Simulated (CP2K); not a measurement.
# CdH2S2 (SMILES [SH][Cd][SH]) at GFN2-xTB

Aim: the vertical electron affinity of CdH2S2 at GFN2-xTB, from 2 runs. 

Program for the calculation: CP2K 2026.2.

3 further runs of the same task are left out: 3 set aside as unsound or not needed.

### 1 The molecule

CdH2S2: 5 atoms, total charge 0, spin state singlet. SMILES: `[SH][Cd][SH]`. The shape is that of a PBE0-D4/def2-TZVP optimisation.

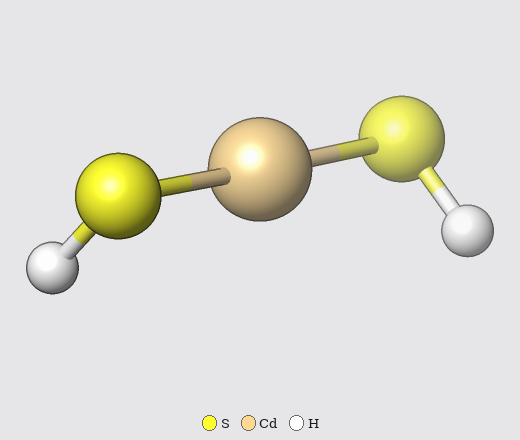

The structure, seen from a chosen angle (sulfur yellow, cadmium orange, hydrogen white).

### 2 Energy and forces at GFN2-xTB

Input file mol.inp:

```
&GLOBAL
    PROJECT mol
    RUN_TYPE ENERGY_FORCE
    PRINT_LEVEL MEDIUM
&END GLOBAL
&FORCE_EVAL
    METHOD QS
    &DFT
        &QS
            METHOD XTB
            EPS_DEFAULT 1.0E-10
            &XTB
                GFN_TYPE TBLITE
                &TBLITE
                    METHOD GFN2
                &END TBLITE
                CHECK_ATOMIC_CHARGES F
            &END XTB
        &END QS
        &POISSON
            PERIODIC NONE
            POISSON_SOLVER ANALYTIC
        &END POISSON
        &SCF
            SCF_GUESS ATOMIC
            EPS_SCF 1.0E-07
            MAX_SCF 150
            ADDED_MOS 8
            &DIAGONALIZATION
                ALGORITHM STANDARD
            &END DIAGONALIZATION
            &MIXING
                METHOD DIRECT_P_MIXING
                ALPHA 0.4
            &END MIXING
            &SMEAR ON
                METHOD FERMI_DIRAC
                ELECTRONIC_TEMPERATURE [K] 300
            &END SMEAR
        &END SCF
        &PRINT
            &MOMENTS
                PERIODIC F
                REFERENCE COM
                MAX_MOMENT 1
            &END MOMENTS
            &MO ON
                ENERGIES T
                OCCUPATION_NUMBERS T
                NDIGITS 6
                &EACH
                    QS_SCF 0
                &END EACH
                ADD_LAST NUMERIC
            &END MO
            &HIRSHFELD OFF
            &END HIRSHFELD
        &END PRINT
    &END DFT
    &SUBSYS
        &CELL
            ABC 13.2 13.2 14
            PERIODIC NONE
        &END CELL
        &COORD
            S     -0.893900    -1.792300    -1.282200
            Cd    -0.139700    -0.207800     0.258500
            S      0.596800     1.353900     1.830700
            H     -1.339700    -0.859900    -2.141700
            H      1.826400     1.432300     1.293300
        &END COORD
        &TOPOLOGY
            &CENTER_COORDINATES
            &END CENTER_COORDINATES
        &END TOPOLOGY
    &END SUBSYS
    &PRINT
        &FORCES ON
        &END FORCES
    &END PRINT
&END FORCE_EVAL
```

Started as:

```sh
$ OMP_NUM_THREADS=1 cp2k.psmp mol.inp > mol.out
```

Output:

```text
CP2K| version string:                                       CP2K version 2026.2
[...]
 GLOBAL| Method name                                                        CP2K
[...]
 GLOBAL| Run type                                                   ENERGY_FORCE
[...]
                             - Atoms:                                          5
[...]
                             - Spherical basis functions:                     24
[...]
 Number of electrons:                                                         16
[...]
  *** SCF run converged in    19 steps ***
[...]
  Fermi energy:                                                -0.28677704777959
[...]
 TB_DIPOLE| Moment [Debye]          0.68757487       0.88668932      -1.22532188
 TB_DIPOLE| Derivative [a.u.]       0.00000000       0.00000000       0.00000000
[...]
 ENERGY| Total FORCE_EVAL ( QS ) energy [hartree]             -8.108199143048049
 FORCES| Atomic forces [hartree/bohr]
 FORCES|   Atom     x               y               z               |f|
 FORCES|      1 -5.84364673E-03 -4.98147293E-03 -1.09607213E-02   1.33828507E-02
 FORCES|      2  5.50077072E-04  7.08099788E-04 -9.82445437E-04   1.33010869E-03
 FORCES|      3  8.33503149E-03  8.19348644E-03  6.52601172E-03   1.33863662E-02
 FORCES|      4  1.67068467E-03 -3.59244403E-03  3.31705119E-03   5.16717234E-03
 FORCES|      5 -4.71214651E-03 -3.27669273E-04  2.10010387E-03   5.16934504E-03
 FORCES| Sum    -6.93889390E-18 -2.22261445E-17 -2.03830008E-17
 FORCES| Total atomic force                                       3.09453789E-17
[...]
```

It took 1.4 s on 1 thread of AMD EPYC 7R43 (Zen 3), shared host; peak memory 0.18 GiB.

### 3 The doublet anion, same level

Input file gas.inp:

```
&GLOBAL
 PROJECT gas
 RUN_TYPE ENERGY_FORCE
 PRINT_LEVEL MEDIUM
&END GLOBAL
&FORCE_EVAL
 METHOD Quickstep
 &DFT
  CHARGE -1
  MULTIPLICITY 2
  UKS T
  &QS
   METHOD XTB
   EPS_DEFAULT 1.0E-10
   &XTB
    GFN_TYPE TBLITE
    &TBLITE
     METHOD GFN2
    &END TBLITE
    CHECK_ATOMIC_CHARGES F
   &END XTB
  &END QS
  &POISSON
   PERIODIC NONE
   POISSON_SOLVER ANALYTIC
  &END POISSON
  &SCF
   SCF_GUESS ATOMIC
   EPS_SCF 1.0E-07
   MAX_SCF 150
   ADDED_MOS 4
   &DIAGONALIZATION
    ALGORITHM STANDARD
   &END DIAGONALIZATION
   &MIXING
    METHOD DIRECT_P_MIXING
    ALPHA 0.4
   &END MIXING
   &SMEAR ON
    METHOD FERMI_DIRAC
    ELECTRONIC_TEMPERATURE [K] 300
   &END SMEAR
  &END SCF
  &PRINT
   &MOMENTS
    PERIODIC F
    REFERENCE COM
    MAX_MOMENT 1
   &END MOMENTS
   &MO ON
    ENERGIES T
    OCCUPATION_NUMBERS T
    NDIGITS 6
    &EACH
     QS_SCF 0
    &END EACH
    ADD_LAST NUMERIC
   &END MO
   &HIRSHFELD OFF
   &END HIRSHFELD
  &END PRINT
 &END DFT
 &SUBSYS
  &CELL
   ABC [angstrom] 13.2 13.2 14
   PERIODIC NONE
  &END CELL
  &COORD
   S     -0.893900    -1.792300    -1.282200
   Cd    -0.139700    -0.207800     0.258500
   S      0.596800     1.353900     1.830700
   H     -1.339700    -0.859900    -2.141700
   H      1.826400     1.432300     1.293300
  &END COORD
  &TOPOLOGY
   &CENTER_COORDINATES
   &END CENTER_COORDINATES
  &END TOPOLOGY
 &END SUBSYS
 &PRINT
  &FORCES ON
  &END FORCES
 &END PRINT
&END FORCE_EVAL
```

Started as:

```sh
$ OMP_NUM_THREADS=1 cp2k.psmp -i gas.inp > gas.out 2>&1
```

Output:

```text
CP2K| version string:                                       CP2K version 2026.2
[...]
 GLOBAL| Method name                                                        CP2K
[...]
 GLOBAL| Run type                                                   ENERGY_FORCE
[...]
                             - Atoms:                                          5
[...]
                             - Spherical basis functions:                     24
[...]
 Number of electrons:                                                          9
[...]
  *** SCF run converged in    21 steps ***
[...]
  Fermi energy:                                                -0.03036989781028
[...]
 TB_DIPOLE| Moment [Debye]          0.48272547       0.62248463      -0.86018491
 TB_DIPOLE| Derivative [a.u.]       0.00000000       0.00000000       0.00000000
[...]
 ENERGY| Total FORCE_EVAL ( QS ) energy [hartree]             -8.253324774364234
 FORCES| Atomic forces [hartree/bohr]
 FORCES|   Atom     x               y               z               |f|
 FORCES|      1 -2.75773403E-02 -5.11484025E-02 -5.39208474E-02   7.92724830E-02
 FORCES|      2  3.09501422E-03  3.98864907E-03 -5.51733486E-03   7.47859735E-03
 FORCES|      3  2.84569893E-02  5.22834637E-02  5.23575485E-02   7.92759339E-02
 FORCES|      4  3.59360252E-03 -2.01266727E-03  7.06806198E-03   8.18060565E-03
 FORCES|      5 -7.56826566E-03 -3.11104305E-03  1.25718488E-05   8.18274966E-03
 FORCES| Sum     4.25007252E-17  4.77048956E-18 -5.83436294E-18
 FORCES| Total atomic force                                       4.31637464E-17
[...]
```

Run time: 1.3 s. Hardware: 1 thread of AMD EPYC 7R43 (Zen 3), shared host; peak memory 0.18 GiB.

### 4 Outcome

At GFN2-xTB:

| quantity | value |
| --- | --- |
| singlet CdH2S2: total energy | -8.10820 Eh |
| singlet CdH2S2: dipole moment (from atomic charges alone) | 1.66 D |
| singlet CdH2S2: HOMO energy | -10.62 eV |
| singlet CdH2S2: LUMO energy | -6.91 eV |
| singlet CdH2S2: HOMO–LUMO gap | 3.72 eV |
| singlet CdH2S2: largest force on an atom | 0.688 eV/Å |
| doublet anion: total energy | -8.25332 Eh |
| doublet anion: HOMO energy (highest over α and β) | -0.97 eV |
| doublet anion: LUMO energy (lowest over α and β) | -0.69 eV |
| doublet anion: largest force on an atom | 4.077 eV/Å |
| vertical electron affinity (to the doublet anion) | 3.949 eV |

In words: At fixed nuclei the extra electron is bound by 3.95 eV (381 kJ/mol). The largest force (singlet CdH2S2) is 0.69 eV/Å: the shape isn't a stationary point for this species at this level. A minimal valence basis can't be trusted even for the sign of an electron affinity. No empirical shift is applied, and without it xTB methods put this difference several eV too high. The dipole (singlet CdH2S2) comes from point charges on the atoms alone, without atomic dipoles, so it is partial.
